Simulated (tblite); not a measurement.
**C2H4BClO (SMILES O=CCBCl): GFN1-xTB**

What is the vertical ionisation energy of C2H4BClO at GFN1-xTB? 

Program for the calculation: tblite 0.8.0.

31 further runs of the same task are left out: 31 set aside as unsound or not needed.

### Step 1. The structure to begin with

C2H4BClO: 9 atoms, total charge 0, spin state singlet. As SMILES, `O=CCBCl`. The shape is that of a GFN2-xTB optimisation. This is one conformer, not always the lowest.

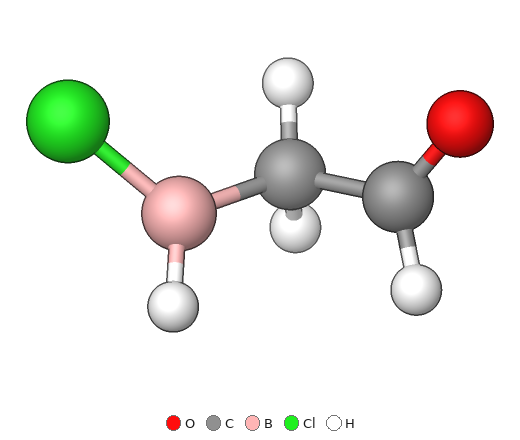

Viewed from a chosen angle; oxygen red, carbon grey, boron pink, chlorine green, hydrogen white.

### Step 2. Energy and forces at GFN1-xTB

Contents of calc.py:

```python
import json
import numpy as np
from tblite.interface import Calculator
from tblite.interface import symbols_to_numbers

geometry = """
O     -2.249570     0.231980     0.313740
C     -1.244960    -0.410660     0.207600
C      0.129450     0.067630     0.573650
B      1.027030     0.234910    -0.730470
Cl     1.845740     1.677680    -1.010130
H     -1.262280    -1.438880    -0.201100
H      0.580190    -0.708590     1.196950
H      0.045320     0.985940     1.155720
H      1.129090    -0.640000    -1.505940
"""
lines = [l.split() for l in geometry.strip().splitlines()]
symbols = [l[0] for l in lines]
numbers = np.array(symbols_to_numbers(symbols))
positions = np.array([l[1:4] for l in lines], float) / 0.52917721

calc = Calculator("GFN1-xTB", numbers, positions, charge=0, uhf=0)
calc.set("accuracy", 0.1)
calc.add("spin-polarization", 1.0)
res = calc.singlepoint()

print(f"Total energy: {res.get('energy'):.8f} Eh")
eps = np.atleast_2d(res.get("orbital-energies")) * 27.211386
occ = np.atleast_2d(res.get("orbital-occupations"))
filled = occ.sum(axis=0) if eps.shape[0] == 1 else occ[0]
homo = np.nonzero(filled > 0.5)[0].max()
print(f"HOMO {eps[0, homo]:.4f} eV")
if homo + 1 < eps.shape[1]:
    print(f"LUMO {eps[0, homo + 1]:.4f} eV, gap {eps[0, homo + 1] - eps[0, homo]:.4f} eV")
mu = res.get("dipole") * 2.541746
print(f"dipole: {np.linalg.norm(mu):.4f} D, components " + " ".join(f"{c:.4f}" for c in mu))
q = res.get("charges")
g = res.get("gradient")
print("atom     charge      dE/dx        dE/dy        dE/dz   (Eh/bohr)")
for i, s in enumerate(symbols):
    print(f"{s:<2}{i + 1:<3} {q[i]:9.4f} {g[i, 0]:12.7f} {g[i, 1]:12.7f} {g[i, 2]:12.7f}")
print(f"gradient norm {np.linalg.norm(g):.6f} Eh/bohr")
out = {k: np.asarray(res.get(k)).tolist() for k in ("energy", "gradient", "charges", "dipole", "orbital-energies", "orbital-occupations")}
out.update(symbols=symbols, positions=(positions * 0.529177210903).tolist())
json.dump(out, open("results.json", "w"))
```

The run is started by

```sh
$ python calc.py
```

The program printed:

```text
------------------------------------------------------------
  cycle        total energy    energy error   density error
------------------------------------------------------------
      1     -16.52729514801  -1.6678229E+01   4.2580750E-01
      2     -16.73596556370  -2.0867042E-01   2.3323996E-01
      3     -16.73773535402  -1.7697903E-03   1.0577782E-01
      4     -16.73803871616  -3.0336214E-04   1.0542455E-02
      5     -16.73834154213  -3.0282596E-04   3.0204633E-03
      6     -16.73836165620  -2.0114069E-05   2.1240838E-03
      7     -16.73837831011  -1.6653912E-05   4.4869175E-04
      8     -16.73837911997  -8.0985635E-07   2.4156393E-05
      9     -16.73837912127  -1.3062724E-09   1.2058357E-05
     10     -16.73837912174  -4.6471982E-10   3.5330434E-06
     11     -16.73837912178  -4.3758774E-11   2.7768900E-07
------------------------------------------------------------

 total:                                   0.020 sec
Total energy: -16.73837912 Eh
HOMO -12.2284 eV
LUMO -8.1006 eV, gap 4.1278 eV
dipole: 3.7750 D, components 3.0309 -2.2409 0.2056
atom     charge      dE/dx        dE/dy        dE/dz   (Eh/bohr)
O 1     -0.4681   -0.0015361   -0.0031346   -0.0014416
C 2      0.4028    0.0036566    0.0025408    0.0019598
C 3     -0.1903   -0.0010149   -0.0010783    0.0015126
B 4      0.2969    0.0141847    0.0166853   -0.0105179
Cl5     -0.1007   -0.0133083   -0.0242544    0.0041388
H 6      0.0098   -0.0013198    0.0031046    0.0009354
H 7      0.0669   -0.0004133    0.0001741    0.0003715
H 8      0.0643   -0.0010844   -0.0005855    0.0002483
H 9     -0.0816    0.0008355    0.0065480    0.0027932
gradient norm 0.038480 Eh/bohr
```

It took 0.43 s on 1 thread of Intel Xeon at 2.50GHz (Skylake/Cascade Lake), shared host.

### Step 3. The doublet cation, same level

Contents of start.xyz:

```xyz
9

O     -2.249570     0.231980     0.313740
C     -1.244960    -0.410660     0.207600
C      0.129450     0.067630     0.573650
B      1.027030     0.234910    -0.730470
Cl     1.845740     1.677680    -1.010130
H     -1.262280    -1.438880    -0.201100
H      0.580190    -0.708590     1.196950
H      0.045320     0.985940     1.155720
H      1.129090    -0.640000    -1.505940
```

Contents of script.py:

```python
"""GFN1-xTB energy and gradient with ASE"""
import json
import numpy as np
from ase.io import read
from tblite.ase import TBLite
from ase.units import kcal, mol as mol_
from ase.units import Debye

molecule = read("start.xyz")
start = molecule.get_positions()

molecule.calc = TBLite(
    method="GFN1-xTB",
    charge=1,
    multiplicity=2,
    accuracy=0.1,
    spin_polarization=1.0,
    verbosity=0,
)
print(f"E: {molecule.get_potential_energy() / (kcal / mol_):.6f} kcal/mol")
print(f"Dipole: {np.linalg.norm(molecule.get_dipole_moment()) / Debye:.4f} D")
for a, q in zip(molecule, molecule.get_charges()):
    print(f"{a.symbol}{a.index + 1} {q:+.4f}")
print("Forces (eV/angstrom):")
for a, F in zip(molecule, molecule.get_forces()):
    print(f"{a.symbol:<2} {F[0]:11.6f} {F[1]:11.6f} {F[2]:11.6f}")
json.dump(dict(energy=molecule.get_potential_energy(), forces=molecule.get_forces().tolist(), dipole=molecule.get_dipole_moment().tolist(), charges=molecule.get_charges().tolist(),
               symbols=molecule.get_chemical_symbols(), start=start.tolist(), final=molecule.positions.tolist()), open("results.json", "w"))
```

The run is started by

```sh
$ python script.py
```

The program printed:

```text
E: -10155.152721 kcal/mol
Dipole: 5.2431 D
O1 -0.3054
C2 +0.4321
C3 -0.1258
B4 +0.3236
Cl5 +0.2999
H6 +0.1158
H7 +0.1256
H8 +0.1095
H9 +0.0246
Forces (eV/angstrom):
O     1.428378   -0.541612    0.024768
C    -1.571590    0.443554   -0.279388
C    -0.020086    0.154649    0.134910
B    -0.145929    0.045560    0.046425
Cl    0.203353    0.424923    0.029878
H     0.033036   -0.154024    0.055710
H     0.094533   -0.039369    0.032969
H     0.036223    0.066059    0.058095
H    -0.057916   -0.399741   -0.103366
```

It took 1.8 s on 1 thread of Intel Xeon at 2.50GHz (Skylake/Cascade Lake), shared host.

### Step 4. Summary of results

At GFN1-xTB:

```
                                          quantity         value
                    singlet C2H4BClO: total energy  -16.73838 Eh
                   singlet C2H4BClO: dipole moment        3.77 D
                     singlet C2H4BClO: HOMO energy     -12.23 eV
                     singlet C2H4BClO: LUMO energy      -8.10 eV
                   singlet C2H4BClO: HOMO–LUMO gap       4.13 eV
        singlet C2H4BClO: largest force on an atom    1.438 eV/Å
                      doublet cation: total energy  -16.18327 Eh
          doublet cation: largest force on an atom    1.657 eV/Å
vertical ionisation energy (to the doublet cation)     15.105 eV
```

The vertical ionisation energy comes to 15.11 eV (348 kcal/mol). The largest force (singlet C2H4BClO) is 1.44 eV/Å: the shape isn't a stationary point for this species at this level. xTB total energies overstate such differences by several eV unless an empirical shift is taken off; none is applied here.
